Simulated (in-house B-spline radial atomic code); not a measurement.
## Many-body perturbation calculation, with input and output: Ra²⁺

- system: Ra²⁺, core [Xe] 4f14 5d10 6s2 6p6.
- method: relativistic RPA (time-dependent Dirac-Hartree-Fock) and second-order many-body perturbation theory, no-pair Dirac-Coulomb, closed shell, B-spline basis (in-house B-spline radial atomic code)

Input file:
```
basis_form = 2
Z = 88
core_configuration = [Xe] 4f14 5d10 6s2 6p6
rms_radius = 5.7211
mass_number = 226
speed_of_light = 13703.5999084
box_radius = 18.686
lmax = 7
intervals = 63
virtual_cutoff = 193600.0
```

Hardware: 1 CPU thread, shared host.

The run was one of a batch that the task file lists, launched with:
```bash
python <driver script> task.json out
```

The program writes its results to a structured record and prints no log; tables and figures of this report are taken from that record.

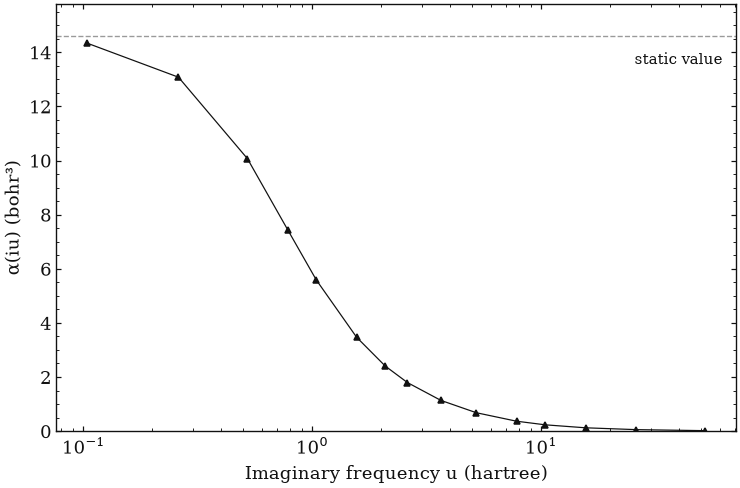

Figure 1. Dipole polarisability at imaginary frequency of Ra²⁺, [Xe] 4f¹⁴ 5d¹⁰ 6s² 6p⁶. Relativistic RPA on Dirac–Hartree–Fock, no-pair Dirac–Coulomb, finite nucleus, computed with a B-spline radial code. Speed of light scaled by 100. The static dipole polarisability is 14.6 bohr³; α(iu) falls to half of it near u = 0.80 hartree. The Casimir–Polder integral gives C₆ = 133 hartree bohr⁶ for two such species.

Summary:

```tsv
quantity	value
outcome	converged
wall time	33 s
```
